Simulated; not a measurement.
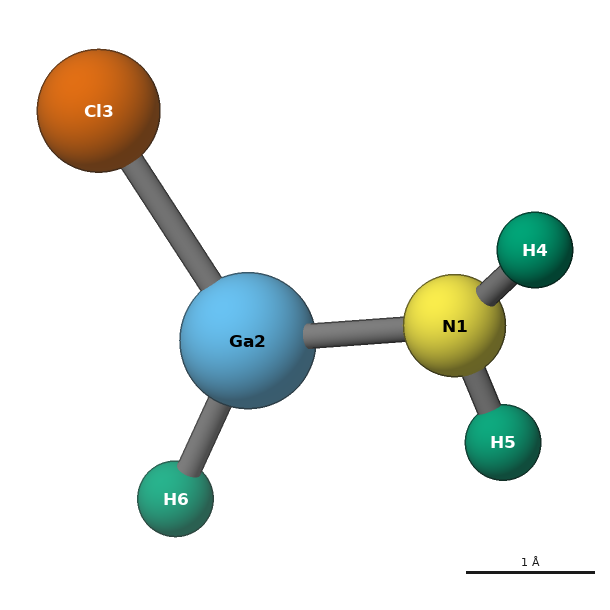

Simulated data, not a measurement (program: the program).

Numbered structure. Geometry: moved along internal coordinates away from the minimum.

Give the bond lengths.

```
   bond  length (Å)
 N1–Ga2       1.800
  N1–H4       1.006
  N1–H5       1.005
Ga2–Cl3       2.148
 Ga2–H6       1.546
```

Cost: the run behind this (6 atoms in its input) took 1.6 s on 2 threads (processor not recorded). The program was a development build.
